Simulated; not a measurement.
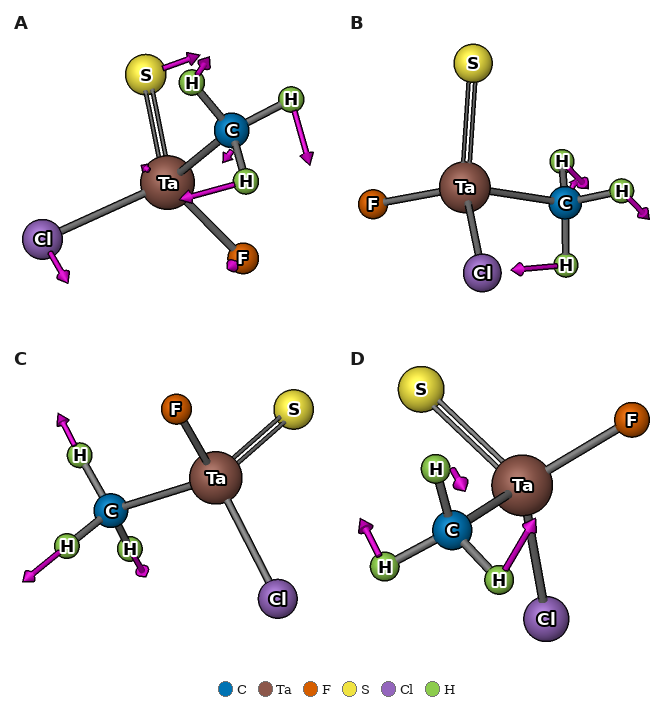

4 normal modes of one molecule or complex, as arrows. Charge 0, singlet. Harmonic vibrations computed with RKS PBE0-D4/def2-TZVP, core potentials on Ta at a stationary point of the same level.

**Match the panels to the wavenumbers 130 cm⁻¹, 633 cm⁻¹, 1402 cm⁻¹, 3021 cm⁻¹.**

A: 130 cm⁻¹, Cl–Ta–S bending
B: 633 cm⁻¹, H–C–Ta bending
C: 3021 cm⁻¹, in-phase stretching of 3 C–H bonds
D: 1402 cm⁻¹, H–C–H bending

The PBE0-D4/def2-TZVP vibrational analysis behind this (8 atoms in its input) took 68 s on 4 threads of AMD EPYC 9R45. The host was shared with other jobs. The program was a development build.
